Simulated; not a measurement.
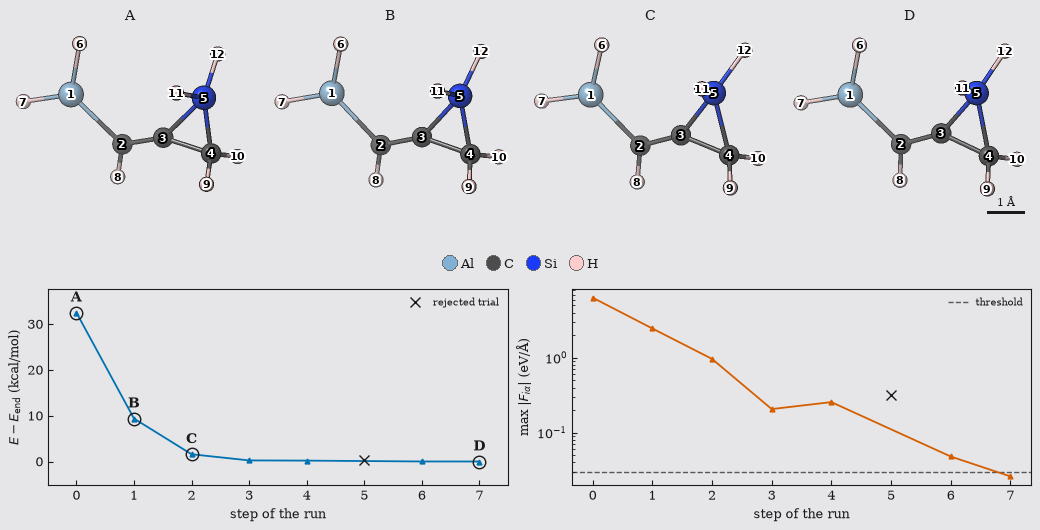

Frames of a relaxation of C3H7AlSi (coarse preliminary run), marked on the history of the run. A ball-and-stick model, seen at a tilt.

The start comes from a force field.

These are results of RKS PBE-D4/def2-SVP, not measurements.

Input
```yaml
crystal:
  periodic: [false, false, false]
  atoms:
    - {symbol: Al, position_ang: [-0.575500, 0.303800, 2.395400]}
    - {symbol: C, position_ang: [-0.956300, -0.626100, 0.704000]}
    - {symbol: C, position_ang: [-0.257400, -0.356700, -0.389200]}
    - {symbol: C, position_ang: [0.185800, -0.590800, -1.807700]}
    - {symbol: Si, position_ang: [1.202800, 0.629200, -1.299200]}
    - {symbol: H, position_ang: [0.521900, 1.475000, 2.443600]}
    - {symbol: H, position_ang: [-1.474400, 0.028700, 3.682200]}
    - {symbol: H, position_ang: [-1.691900, -1.360400, 0.655000]}
    - {symbol: H, position_ang: [0.575900, -1.580200, -1.927800]}
    - {symbol: H, position_ang: [-0.687700, -0.264600, -2.470200]}
    - {symbol: H, position_ang: [2.453800, 0.241200, -0.620400]}
    - {symbol: H, position_ang: [0.780000, 2.045700, -1.331500]}
basis:
  gaussian: {orbitals: def2-SVP}
hamiltonian: {xc: pbe, dispersion: d4}
relax: {f_tol: 0.03, max_steps: 200}
```

Launched with:
```bash
dft run in.yaml --threads 4 --pin off --events-out ev --progress --plain --max-ram 10444MiB
```

Describe the path.

Answer. After 6 accepted moves (7 points after the start) the energy has fallen by 32.5 kcal/mol. Largest force component: 6.4 eV/Å at the start, 0.026 eV/Å at the end. The line search rejected the trial step at point 5 of the run, counted from 0. The largest move after the best rigid fit is that of H12, 0.28 Å. By element the largest moves are H 0.28 Å, Si 0.24 Å, C 0.15 Å, Al 0.09 Å. Among the contacts that change: C4–Si5 1.668 → 1.901 Å, C3–Si5 1.983 → 1.858 Å, C2–H8 1.041 → 1.112 Å, C4–H9 1.070 → 1.108 Å. Bond angles that change, for instance: C2–C3–C4 154.4° → 140.0°, C3–Si5–H11 106.4° → 120.1°, C4–C3–Si5 55.1° → 67.9°. From step 0 to 1: H12 moves most (0.14 Å), energy −23.1 kcal/mol. From step 1 to 2: Si5 moves most (0.20 Å), energy −7.79 kcal/mol. From step 2 to 7: H8 moves most (0.09 Å), energy −1.58 kcal/mol.

Time and hardware: the run behind this (12 atoms in its input) needed 7 s on 4 threads of Intel Xeon 6975P-C. The host was shared, so the time is rough. The program was a development build.
